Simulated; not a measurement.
**Al(111) + 1 ML Se (top) / vacuum / Al(111) under bias**

Does a monolayer on one electrode make the current depend on the sign of the bias? Case: Al(111) + 1 ML Se (top) / vacuum / Al(111).

Method: plane-wave DFT, PBE, PAW files; relaxation of a short slab with its outermost layers held, in the first sound run; inputs show where later runs differ.

**1. The structure**

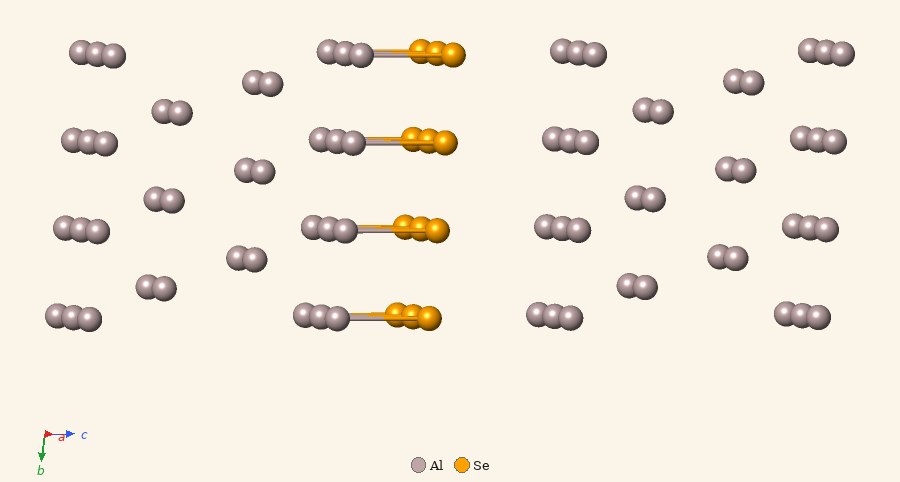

Start, viewed from the side, with the c axis across the page; aluminium light grey, selenium orange. 2×3×1 cells are drawn. Some periodic images of atoms are drawn too.

The cell holds 9 atoms: 8 Al and 1 Se. Its edges and angles: a = 2.862 Å, b = 2.862 Å, c = 35.624 Å, α = 90.0°, β = 90.0°, γ = 120.0°. It derives from Al. Vacuum lies along c.

Coordinates:

```cif
data_structure
_symmetry_space_group_name_H-M 'P 1'
_symmetry_Int_Tables_number 1
_cell_length_a 2.8623
_cell_length_b 2.8623
_cell_length_c 35.6238
_cell_angle_alpha 90.000
_cell_angle_beta 90.000
_cell_angle_gamma 120.000
_cell_volume 252.76
loop_
_atom_site_label
_atom_site_type_symbol
_atom_site_fract_x
_atom_site_fract_y
_atom_site_fract_z
_atom_site_occupancy
Al1 Al 0.00000 0.00000 0.16843 1
Al2 Al 0.33333 0.66667 0.23403 1
Al3 Al 0.66667 0.33333 0.29964 1
Al4 Al 0.00000 0.00000 0.36524 1
Se5 Se 0.00000 0.00000 0.43826 1
Al6 Al 0.00000 0.00000 0.55054 1
Al7 Al 0.33333 0.66667 0.61615 1
Al8 Al 0.66667 0.33333 0.68175 1
Al9 Al 0.00000 0.00000 0.74736 1
```

**2. Relaxing the junction's middle**

The distances at the junction aren't known in advance. A short slab of four layers a side finds them cheaply; its lowest layers are held, and so are the top ones, which fixes the distance between the electrodes.

The input, input.yaml:

```yaml
crystal:
  lattice:
    - [2.862347037, 0.0, 0.0]
    - [-1.4311735185, 2.4788652485, 0.0]
    - [0.0, 0.0, 35.6237529335]
  atoms:
    - { symbol: Al, position: [0.0, 0.0, 0.1684269485] }
    - { symbol: Al, position: [0.3333333333, 0.6666666667, 0.2340319557] }
    - { symbol: Al, position: [0.6666666667, 0.3333333333, 0.299636963] }
    - { symbol: Al, position: [0.0, 0.0, 0.3652419702] }
    - { symbol: Se, position: [0.0, 0.0, 0.4382599232] }
    - { symbol: Al, position: [0.0, 0.0, 0.5505445556] }
    - { symbol: Al, position: [0.3333333333, 0.6666666667, 0.6161495628] }
    - { symbol: Al, position: [0.6666666667, 0.3333333333, 0.68175457] }
    - { symbol: Al, position: [0.0, 0.0, 0.7473595773] }
kpoints:
  mp_grid: { grid: [10, 10, 1] }
hamiltonian:
  xc: pbe
scf:
  occupations: { method: fermi_dirac, width: 0.1 }
relax:
  f_tol: 0.03
  max_steps: 80
  constraints: [{ sites: [0, 1, 8, 7] }]
output:
  write_potential: true
  write_density: true
  volumetric_format: npy
```

Run with:

```console
> dft run input.yaml --threads 8 --pin off --max-ram 14336MiB --backend cpu --events-out ev --progress --plain --runs-dir out
```

Numbers of over 12 decimals in the logs are rounded to 6 here.

What it wrote:

```text
Engine: dft, x86_64-unknown-linux-gnu
Pseudopotentials: kind: paw
Pseudopotential: Al, paw, valence charge 3, recommended cutoff 420 eV (normal), Al.paw
Pseudopotential: Se, paw, valence charge 16, recommended cutoff 420 eV (normal), Se.paw
Functional definition: PBE
  parameter kappa = 0.804
  parameter beta = 0.066725
  exchange = pbe_x(kappa = kappa, mu = beta*pi^2/3)
  correlation = pbe_c(beta = beta)
Crystal: 9 atoms, lattice volume = 252.764 Å³
Basis set: ecut = 420 eV, 4967 PW (Γ), exchange–correlation on 40×40×480 points (8 copies of the dense FFT grid, shifted against one another)
Bands: 29, of which v1, the nominal top of the filled ones, is band 20 counted from 1 (19 counted from 0)
Symmetry: 6 space group operations
Space group: P3m1 (ITA 156), of the structure as read, at distance tolerance 6.3e-5 Å
k-points: 14 of 100 (time reversal used)
Non-local potential: Al, projectors of the file, l = 0: 2, l = 1: 2, l = 2: 1
Non-local potential: Se, projectors of the file, l = 0: 2, l = 1: 2, l = 2: 3, l = 3: 1
PAW form: soft (Blöchl's): semilocal exchange-correlation on the pseudo side does not see the compensation charge
PAW one-centre angular grid: Al, 110 points (default); XC on 64 Gauss nodes
PAW one-centre angular grid: Se, 590 points (default); XC on 64 Gauss nodes
Initial density: superposition of atomic densities (neutral atoms: chi_scale 0, normalization atom), corrected by the library's trained network
Initial wavefunctions: pseudopotential atomic-orbital guess
Functional: x = pbe(κ = 0.804, μ = 0.219515), c = pbe(β = 0.066725)
SCF iter   1: F=—  HF=-9768.145395 eV  |F-HF|=—  |Δ(HF+E_count)|=         —  Δρ=5.80e-3  dr2=1.56e1  ethr=1.77e-3  ⟨swp⟩=10.9  Hψ=2522  notcnv=0  defer=1
preconditioner: auto → LDOS  [metal: Δε(μ)=0.152 eV  Ē_g=7.074 eV  σ=0.100 eV  W_gap=0.34  n_scr=22 (ndim 8)  ℏωp=12.8 eV  f_vac=0.301  D(μ)=3.17/eV (n_scr^D=16)  β→1.0]
SCF iter   2: F=—  HF=-9767.964449 eV  |F-HF|=—  |Δ(HF+E_count)|=   1.81e-1  Δρ=2.20e-3  dr2=9.33e-1  ethr=1.77e-3  ⟨swp⟩=2.4  Hψ=649  notcnv=0  defer=9
SCF iter   3: F=—  HF=-9767.951370 eV  |F-HF|=—  |Δ(HF+E_count)|=   1.31e-2  Δρ=5.85e-4  dr2=7.27e-2  ethr=1.77e-3  ⟨swp⟩=1.6  Hψ=440  notcnv=0  defer=9
SCF iter   4: F=—  HF=-9767.950938 eV  |F-HF|=—  |Δ(HF+E_count)|=   4.32e-4  Δρ=9.86e-5  dr2=1.98e-4  ethr=1.82e-4  ⟨swp⟩=1.3  Hψ=409  notcnv=0  defer=9
SCF iter   5: F=—  HF=-9767.950898 eV  |F-HF|=—  |Δ(HF+E_count)|=   4.04e-5  Δρ=2.87e-5  dr2=1.24e-5  ethr=4.95e-7  ⟨swp⟩=2.2  Hψ=611  notcnv=0  defer=9
SCF iter   6: F=-9767.950896 eV  HF=-9767.950901 eV  |F-HF|=4.79e-6  |Δ(HF+E_count)|=   3.01e-6  Δρ=6.98e-6  dr2=5.02e-6  ethr=3.10e-8  ⟨swp⟩=10.2  Hψ=3348  notcnv=0
SCF 1 converged in 6 iterations: F = -9767.950896 eV  dr2 = 5.02e-6
  greatest PAW one-centre occupation: 1.000 electrons in one spin orbital (limit 2), on the Se atom at site 4 (counted from 0), in its partial waves of l = 2
relax step   1: F+E_penalty+E_count = -9767.95089629 eV  Δ(F+E_penalty+E_count) = +0.000e0 eV  max|allowed force component| = 2.094e-1 eV/Å  Δτ_max = 0.0000 Å  (6 SCF iters, dr2 threshold 2.25e-5 eV, accepted)
Initial density: handed on by an earlier stage of this run
Initial wavefunctions: those handed on with the density
iter 1 solved again at ethr=4.59e-4 eV; its pass at ethr=3.10e-3 eV (dr2=1.84e-1 eV) is discarded
SCF iter   1: F=—  HF=-9767.990159 eV  |F-HF|=—  |Δ(HF+E_count)|=         —  Δρ=3.36e-3  dr2=1.92e-1  ethr=4.59e-4  ⟨swp⟩=1.1  Hψ=1807  notcnv=0  defer=9
preconditioner: auto → LDOS  [metal: Δε(μ)=0.047 eV  Ē_g=7.004 eV  σ=0.100 eV  W_gap=0.12  n_scr=22 (ndim 8)  ℏωp=12.7 eV  f_vac=0.298  D(μ)=4.09/eV (n_scr^D=18)  β→1.0]
SCF iter   2: F=—  HF=-9767.977558 eV  |F-HF|=—  |Δ(HF+E_count)|=   1.26e-2  Δρ=1.09e-3  dr2=1.93e-2  ethr=4.59e-4  ⟨swp⟩=2.0  Hψ=548  notcnv=0  defer=9
SCF iter   3: F=—  HF=-9767.976438 eV  |F-HF|=—  |Δ(HF+E_count)|=   1.12e-3  Δρ=3.81e-4  dr2=2.21e-3  ethr=4.83e-5  ⟨swp⟩=2.4  Hψ=627  notcnv=0  defer=9
SCF iter   4: F=—  HF=-9767.976111 eV  |F-HF|=—  |Δ(HF+E_count)|=   3.27e-4  Δρ=7.34e-5  dr2=8.77e-5  ethr=5.53e-6  ⟨swp⟩=2.0  Hψ=539  notcnv=0  defer=9
SCF iter   5: F=—  HF=-9767.976107 eV  |F-HF|=—  |Δ(HF+E_count)|=   3.89e-6  Δρ=2.52e-5  dr2=6.47e-6  ethr=2.19e-7  ⟨swp⟩=2.3  Hψ=592  notcnv=0  defer=9
SCF iter   6: F=-9767.976107 eV  HF=-9767.976107 eV  |F-HF|=8.39e-8  |Δ(HF+E_count)|=   1.99e-7  Δρ=5.88e-6  dr2=2.41e-7  ethr=6.85e-9  ⟨swp⟩=11.4  Hψ=3577  notcnv=0
SCF 2 converged in 6 iterations: F = -9767.976107 eV  dr2 = 2.41e-7
relax step   2: F+E_penalty+E_count = -9767.97610741 eV  Δ(F+E_penalty+E_count) = -2.521e-2 eV  max|allowed force component| = 5.762e-2 eV/Å  Δτ_max = 0.1501 Å  (6 SCF iters, dr2 threshold 2.74e-6 eV, accepted)
SCF iter   1: F=—  HF=-9767.978646 eV  |F-HF|=—  |Δ(HF+E_count)|=         —  Δρ=1.02e-3  dr2=1.25e-2  ethr=3.94e-4  ⟨swp⟩=2.6  Hψ=943  notcnv=0  defer=10
preconditioner: auto → LDOS  [metal: Δε(μ)=0.083 eV  Ē_g=7.038 eV  σ=0.100 eV  W_gap=0.20  n_scr=22 (ndim 8)  ℏωp=12.8 eV  f_vac=0.298  D(μ)=3.98/eV (n_scr^D=18)  β→1.0]
SCF iter   2: F=—  HF=-9767.977764 eV  |F-HF|=—  |Δ(HF+E_count)|=   8.82e-4  Δρ=2.89e-4  dr2=1.88e-3  ethr=3.13e-5  ⟨swp⟩=1.9  Hψ=592  notcnv=0  defer=10
SCF iter   3: F=—  HF=-9767.977667 eV  |F-HF|=—  |Δ(HF+E_count)|=   9.72e-5  Δρ=9.05e-5  dr2=1.12e-4  ethr=4.69e-6  ⟨swp⟩=2.0  Hψ=540  notcnv=0  defer=10
SCF iter   4: F=—  HF=-9767.977652 eV  |F-HF|=—  |Δ(HF+E_count)|=   1.50e-5  Δρ=2.45e-5  dr2=7.09e-6  ethr=2.80e-7  ⟨swp⟩=2.1  Hψ=603  notcnv=0  defer=10
SCF iter   5: F=—  HF=-9767.977585 eV  |F-HF|=—  |Δ(HF+E_count)|=   6.68e-5  Δρ=5.69e-6  dr2=2.49e-7  ethr=1.77e-8  ⟨swp⟩=2.1  Hψ=575  notcnv=0  defer=10
SCF iter   6: F=-9767.977585 eV  HF=-9767.977585 eV  |F-HF|=7.42e-9  |Δ(HF+E_count)|=   1.02e-7  Δρ=1.95e-6  dr2=2.43e-8  ethr=2.50e-10  ⟨swp⟩=10.2  Hψ=2742  notcnv=0
SCF 3 converged in 6 iterations: F = -9767.977585 eV  dr2 = 2.43e-8
relax step   3: F+E_penalty+E_count = -9767.97758501 eV  Δ(F+E_penalty+E_count) = -1.478e-3 eV  max|allowed force component| = 4.911e-2 eV/Å  Δτ_max = 0.0420 Å  (6 SCF iters, accepted)
SCF iter   1: F=—  HF=-9767.978511 eV  |F-HF|=—  |Δ(HF+E_count)|=         —  Δρ=6.02e-4  dr2=2.16e-3  ethr=6.86e-5  ⟨swp⟩=2.4  Hψ=975  notcnv=0  defer=10
preconditioner: auto → LDOS  [metal: Δε(μ)=0.082 eV  Ē_g=7.030 eV  σ=0.100 eV  W_gap=0.20  n_scr=22 (ndim 8)  ℏωp=12.8 eV  f_vac=0.298  D(μ)=3.91/eV (n_scr^D=18)  β→1.0]
SCF iter   2: F=—  HF=-9767.978329 eV  |F-HF|=—  |Δ(HF+E_count)|=   1.82e-4  Δρ=1.43e-4  dr2=3.38e-4  ethr=5.40e-6  ⟨swp⟩=2.0  Hψ=644  notcnv=0  defer=10
SCF iter   3: F=—  HF=-9767.978317 eV  |F-HF|=—  |Δ(HF+E_count)|=   1.21e-5  Δρ=2.71e-5  dr2=1.02e-5  ethr=8.46e-7  ⟨swp⟩=1.8  Hψ=483  notcnv=0  defer=10
SCF iter   4: F=—  HF=-9767.978254 eV  |F-HF|=—  |Δ(HF+E_count)|=   6.27e-5  Δρ=8.92e-6  dr2=9.97e-7  ethr=2.54e-8  ⟨swp⟩=2.1  Hψ=621  notcnv=0  defer=10
SCF iter   5: F=-9767.978254 eV  HF=-9767.978254 eV  |F-HF|=1.68e-8  |Δ(HF+E_count)|=   1.87e-7  Δρ=2.34e-6  dr2=5.43e-8  ethr=2.50e-10  ⟨swp⟩=10.2  Hψ=2729  notcnv=0
SCF 4 converged in 5 iterations: F = -9767.978254 eV  dr2 = 5.43e-8
relax step   4: F+E_penalty+E_count = -9767.97825438 eV  Δ(F+E_penalty+E_count) = -6.694e-4 eV  max|allowed force component| = 5.179e-3 eV/Å  Δτ_max = 0.0309 Å  (5 SCF iters, accepted)
NSCF: frozen V_eff on 14 k-points
the band table was solved once a step of the walk had ended and its energy, with any forces and stress, was formed, with the checks that follow a solve (2846 applications of the Hamiltonian). They found nothing against the state; the energy, forces and stress were not computed again (output.eigenvalues in the input reference)
WARN: The output density's exchange-correlation potential varies sharply where the density is thin. Do not read a vacuum level from v_tot or v_xc, or from such a field of the output density. On a cell that repeats whose density bears no net charge and no dipole along the vacuum's axis use v_es (v_loc + v_h of the components); under efield.dipole_correction with no amplitude use v_es + v_field, which holds any externa [...]
SCF converged after 5 iterations
Free energy (F): -9767.978254 eV
Harris-Foulkes:  -9767.978254 eV  (|F-HF|=1.68e-8)
Internal energy: -9767.850972 eV  (E = F + TS)
E sigma→0 (E₀):  -9767.914613 eV
Entropy (-TS):   -0.127282 eV (-14.142 meV/atom)
Fermi energy:    3.574344 eV
--- Per-component energies (eV) ---
  E_band       = -483.256240
  E_kinetic    = 291.399413
  E_local      = -30727.115822  (includes V_loc(G=0)·N_el)
  E_nonlocal   = -511.385256
  E_hartree    = 15299.451786
  E_xc         = -417.420198
  E_vxc        = -323.642724  (∫ρ·V_xc dr)
  E_paw        = -5650.139416  (= ΣΔE_a)
  E_vpaw       = 188.620295  (= ΣTr[D̂ρ^β])
  E_aug_tail   = -0.000611  (compensation charges beyond the density's cutoff)
  E_ewald      = 11947.359132
  E_smearing   = -0.127282  (= −TS)
  E_closure    = 0.000000  (closes the sum)
  Σ components = -9767.978254   (vs F -9767.978254, Δ=0.00e0)
--- Forces (eV/Å), atoms counted from 1 ---
  atom   1  Al    -0.00000000    -0.00000000    -0.05262124
  atom   2  Al     0.00000000     0.00000000     0.19386620
  atom   3  Al     0.00000000     0.00000000    -0.00343470
  atom   4  Al     0.00000000     0.00000000     0.00517904
  atom   5  Se     0.00000000     0.00000000    -0.00005472
  atom   6  Al     0.00000000    -0.00000000    -0.00113815
  atom   7  Al    -0.00000000    -0.00000000    -0.00018314
  atom   8  Al    -0.00000000     0.00000000    -0.22897852
  atom   9  Al     0.00000000     0.00000000     0.08735636
  max |Σ_I F_I| component: 8.86e-6 eV/Å
--- Band table (eV; the first three rows and the last of 14) ---
  k-point 0: bands = [... 16 lower, 1.0639, 2.8880, 3.8512, 5.6724, 6.4802, 7.2768, 7.2768, 7.2851, ... 5 higher]
  k-point 1: bands = [... 16 lower, 1.2796, 3.1112, 4.0639, 5.8393, 5.8958, 6.6987, 6.8856, 7.5185, ... 5 higher]
  k-point 2: bands = [... 16 lower, 1.9051, 3.0688, 3.7694, 4.6877, 6.0451, 6.4604, 7.2000, 7.7563, ... 5 higher]
  k-point 13: bands = [... 16 lower, 1.5536, 1.6373, 1.9363, 2.3444, 2.3796, 2.5259, 2.6163, 3.5373, ... 5 higher]
--- Relaxed structure (4 steps of the walk, 4 accepted, 0 SCFs on fresh bases) ---
  F+E_penalty+E_count = -9767.97825438 eV   max|allowed force component| = 5.179e-3 eV/Å
  atoms:
    - { symbol: Al, position: [0.0, 0.0, 0.1684269485] }
    - { symbol: Al, position: [0.333333, 0.666667, 0.2340319557] }
    - { symbol: Al, position: [0.666667, 0.333333, 0.301882] }
    - { symbol: Al, position: [7.722042575681182e-18, 0, 0.370082] }
    - { symbol: Se, position: [8.54143718121058e-18, 0, 0.443613] }
    - { symbol: Al, position: [-8.66387341832455e-18, 0, 0.545114] }
    - { symbol: Al, position: [0.333333, 0.666667, 0.613791] }
    - { symbol: Al, position: [0.666667, 0.333333, 0.68175457] }
    - { symbol: Al, position: [0.0, 0.0, 0.7473595773] }
```

Run time: 1.9 s. Hardware: 8 threads of AMD EPYC 9R45, shared host; peak memory 0.78 GiB.

Step by step:

```tsv
step	energy less that of the first step (eV)	largest force component (eV/Å)
1	0.0000	0.2094
2	-0.0252	0.0576
3	-0.0267	0.0491
4	-0.0274	0.0052
```

The run keeps the 6 symmetry operations that it works with, so distortions that break them were not tested.

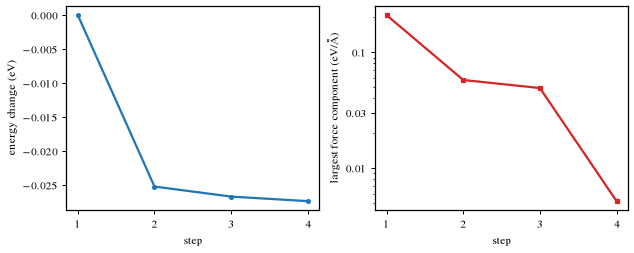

Energy and largest force along the relaxation.

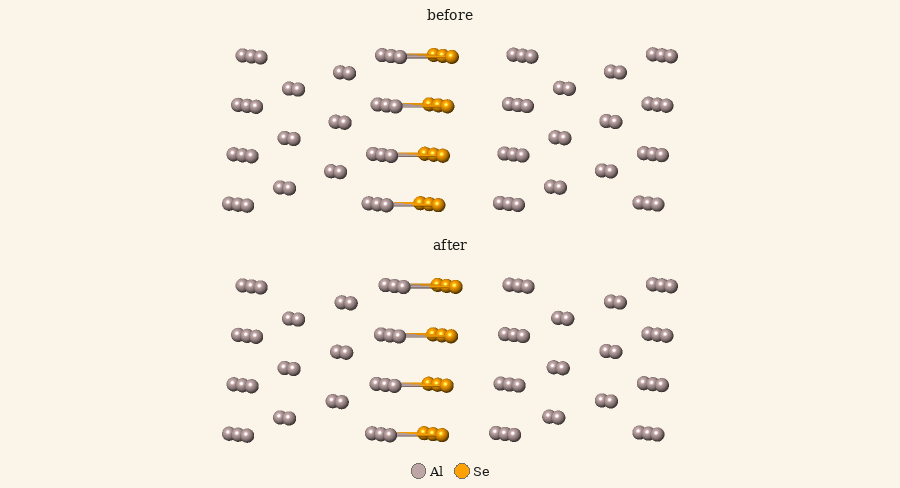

Before and after, at one scale.

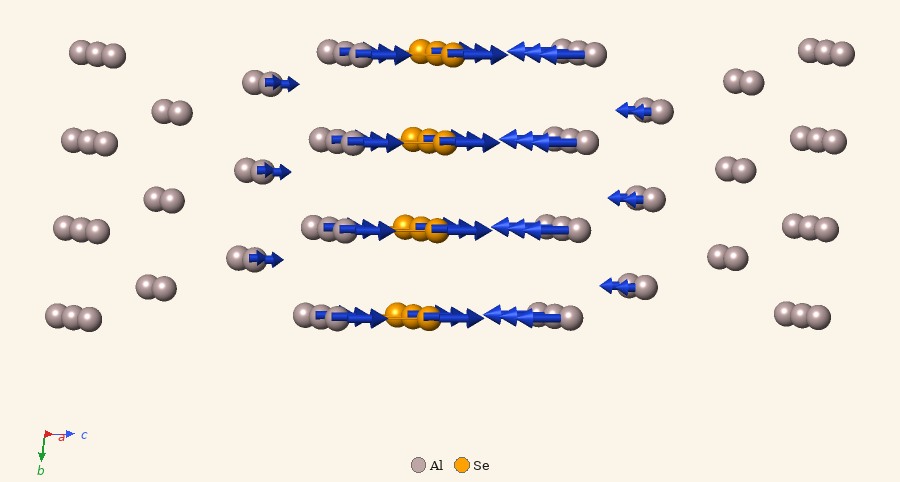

Displacements in the relaxation, exaggerated; the longest in the cell stands for 0.19 Å. 2×3×1 cells are drawn. Some periodic images of atoms are drawn too.

The atoms that moved most (Å):

```tsv
atom	dx	dy	dz	length
Al6	0.000	0.000	-0.193	0.193
Se5	0.000	0.000	0.191	0.191
Al4	0.000	0.000	0.172	0.172
Al7	0.000	0.000	-0.084	0.084
Al3	0.000	0.000	0.080	0.080
```

This step gave:

- free energy: -9767.9783 eV
- energy at zero smearing: -9767.9146 eV
- Fermi energy: 3.574 eV

The largest force component on a free atom ends at 0.0052 eV/Å, under the tolerance of 0.03, after 4 steps.

(Continued in part 2 of 2.)

[Logs are printed without paths, hosts, clocks, repeated set-up lines and the standing remarks that a program may print on its own settings, such as how far it seeks lower states.]

[Hosts, paths, dates, database ids (printed as entryN), source tags and the programs' standing remarks are cut or masked in the printed files.]
